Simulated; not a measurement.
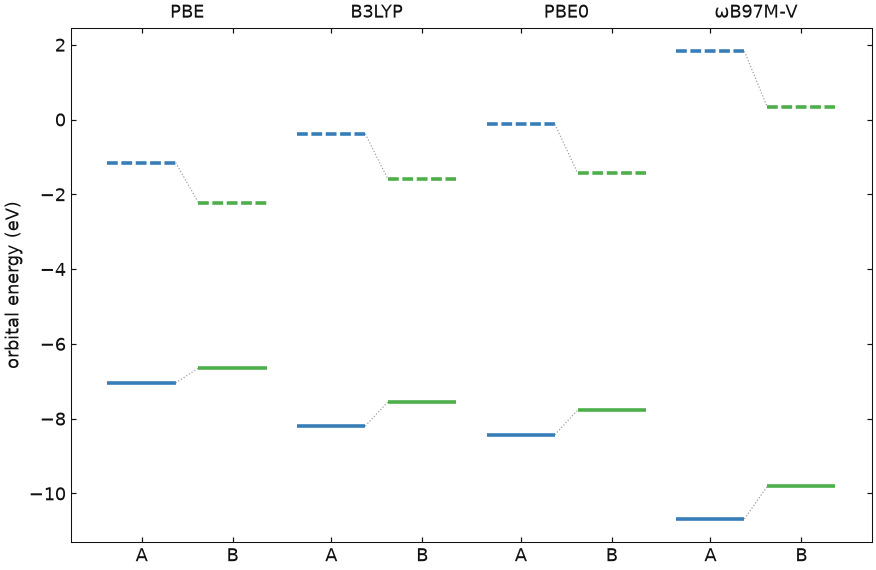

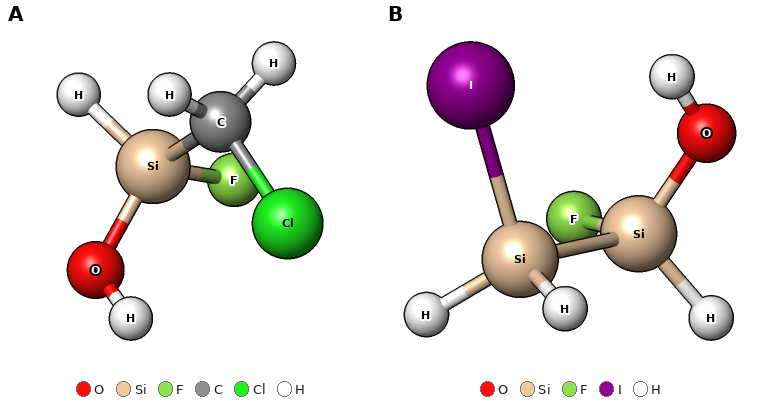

One change: A, CH₄ClFOSi (SMILES O[Si@H](F)CCl), becomes B, Si₂H₄OIF (SMILES O[Si@H](F)[SiH2]I). CH₂Cl (bound through C) on Si is replaced by SiH₂I (bound through Si). HOMO (solid) and LUMO (dashed) computed in def2-TZVPP at PBE0-D4/def2-TZVP geometries, both minima by their frequencies, gas phase. Empty levels above zero depend strongly on the basis.

Question: What does the change do to HOMO and LUMO?

Answer: PBE: the HOMO rises by 0.40 eV, the LUMO falls by 1.07 eV, and the separation goes from 5.89 to 4.42 eV. B3LYP: the HOMO rises by 0.65 eV, the LUMO falls by 1.22 eV, and the separation goes from 7.81 to 5.95 eV. PBE0: the HOMO rises by 0.66 eV, the LUMO falls by 1.30 eV, and the separation goes from 8.30 to 6.34 eV. ωB97M-V: the HOMO rises by 0.87 eV, the LUMO falls by 1.49 eV, and the separation goes from 12.51 to 10.15 eV.

Question: Do the functionals agree on the effect?

Answer: They agree on the direction for both levels; the HOMO shift lies between 0.40 and 0.87 eV and the LUMO shift between −1.49 and −1.07 eV, while the separations themselves differ by up to 6.6 eV between functionals.

Known limits of this run: core potentials past krypton; spin-orbit coupling is left out, and with I it can shift these values; one conformer of each flexible molecule.
